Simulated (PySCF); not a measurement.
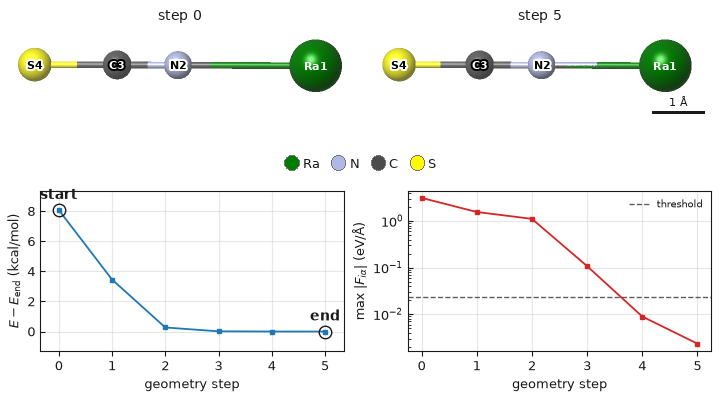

First and last geometry of a relaxation of RaCNS (charge +1), with the history of the run. The picture is a ball-and-stick view, seen face on.

All numbers below come from RKS PBE0, Ra CRENBL with ECP78, N def2-SVP, C def2-SVP, S def2-SVP; non-relativistic Hamiltonian with scalar-relativistic core potentials; density fitting in PySCF 2.14.0. (symmetry kept (C∞v))

### Did the run converge, and what did it change?

It converged. After 5 geometry steps the energy has fallen by 8.07 kcal/mol. Largest force component: 3.1 eV/Å at the start, 0.0023 eV/Å at the end. Ra1 moves most after the best rigid fit: 0.20 Å. By element the largest moves are Ra 0.20 Å, S 0.08 Å, N 0.07 Å, C 0.05 Å. Some distances before and after: Ra1–N2 2.688 → 2.418 Å, Ra1–C3 3.878 → 3.628 Å, C3–S4 1.610 → 1.574 Å, N2–C3 1.190 → 1.210 Å. Cost: 9.2 s on 2 threads of Arm Neoverse V1, on a shared host, peak memory 0.51 GiB.

```csv
step,"E − E(0), kcal/mol","largest force component, eV/Å"
0,0.00,3.1334
1,-4.62,1.5601
2,-7.80,1.1116
3,-8.06,0.1076
4,-8.07,0.0089
5,-8.07,0.0023
```
